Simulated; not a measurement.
**BiTeBr (slab): density, localisation and related maps**

The calculation's input:

```
crystal:
  lattice:
    - [4.266, 0.0, 0.0]
    - [-2.133, 3.6944643725, 0.0]
    - [0.0, 0.0, 39.061]
  atoms:
    - { symbol: Te, position: [0.3333333333, 0.6666666667, 0.2013320022] }
    - { symbol: Bi, position: [0.0, 0.0, 0.246579198] }
    - { symbol: Br, position: [0.6666666667, 0.3333333333, 0.2936637194] }
    - { symbol: Te, position: [0.3333333333, 0.6666666667, 0.3694323229] }
    - { symbol: Bi, position: [0.0, 0.0, 0.414630471] }
    - { symbol: Br, position: [0.6666666667, 0.3333333333, 0.4618179824] }
    - { symbol: Te, position: [0.3333333333, 0.6666666667, 0.5374600564] }
    - { symbol: Bi, position: [0.0, 0.0, 0.5826578683] }
    - { symbol: Br, position: [0.6666666667, 0.3333333333, 0.62986065] }
    - { symbol: Te, position: [0.3333333333, 0.6666666667, 0.7055111685] }
    - { symbol: Bi, position: [0.0, 0.0, 0.7508349231] }
    - { symbol: Br, position: [0.6666666667, 0.3333333333, 0.7980273232] }
scf:
  occupations: { method: gaussian, width: 0.02 }
output:
  write_density: true
  write_potential: true
  elf: true
  volumetric_format: npy
kpoints:
  mp_grid: { grid: [12, 12, 1] }
efield:
  axis: 3
  dipole_correction: true
hamiltonian:
  xc: r2scan
```

Run with:

```sh
dft run input.yaml --threads 4 --pin off --max-ram 11776MiB --backend cpu --events-out ev --progress --plain --runs-dir out
```

Level of theory: DFT r2SCAN, scalar-relativistic, plane waves, PAW.

In a PAW calculation such maps are meaningful between the atoms, not at the nuclei.

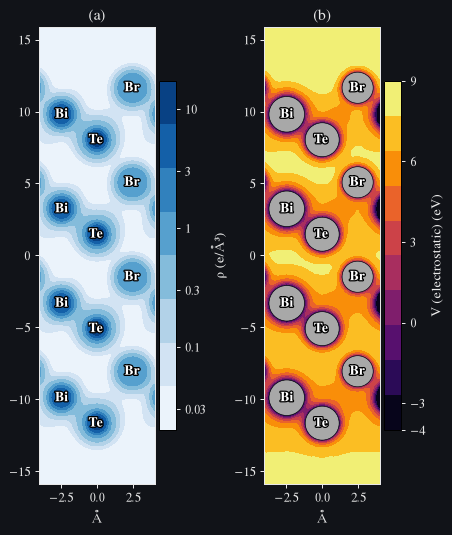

Figure 1. (a) valence electron density; (b) electrostatic potential energy of an electron on the (110) plane of the calculation cell, a cut from vacuum to vacuum. Grey discs cover the atomic cores in the potential map.

Q: Interpret the plot.

A: The section cuts through Te, Bi and Br sites. Bi–Te (3.03 Å): ρ is about 0.31 e/Å³ halfway. The density dies away to nearly zero in the vacuum.

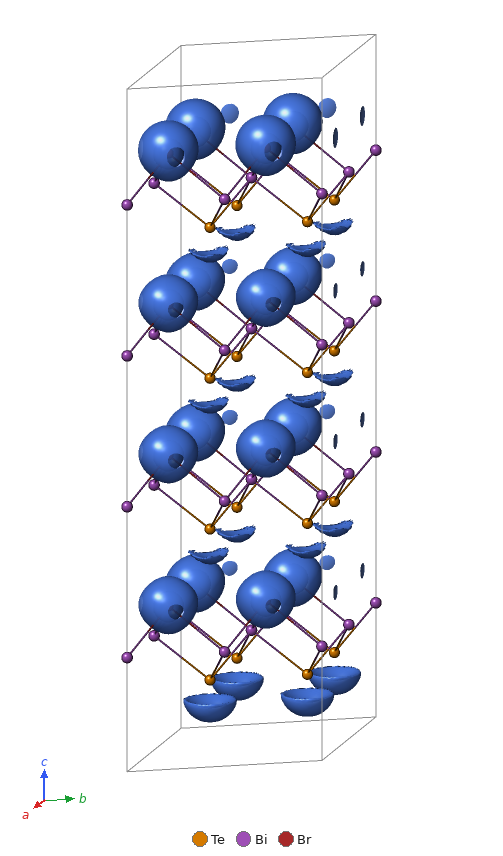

Figure 2. Isosurface of the ELF at 0.75 (blue), seen slightly off an axis. Core shells and regions of very low density are left out. Sticks mark near contacts.

Q: What do the ELF domains correspond to?

A: The ELF exceeds this value in four lobes on Te, pointing away from the bonds (lone pairs) and four regions wrapped around Br (the valence shell of each), counted in one cell of 12 atoms. Counts are for one cell; the picture repeats the cell along the surface. Profiles from the grid: Bi–Te (3.03 Å): the ELF peaks at about 0.70 in the valence shell of Te, 1.3 Å from its nucleus, and drops to about 0.35 between the two atoms. Bi–Br (3.07 Å): the ELF is about 0.25 at the midpoint.

Q: Does the calculation make it a metal, or give it a gap?

A: It is gapless in this calculation (a metal or semimetal).

Cost: the r2SCAN single point behind this (12 atoms in its input) took 54 s on 4 threads of Intel Xeon 6975P-C (Granite Rapids), with a peak memory of 3.5 GiB. The host was shared, and the program was a development build.
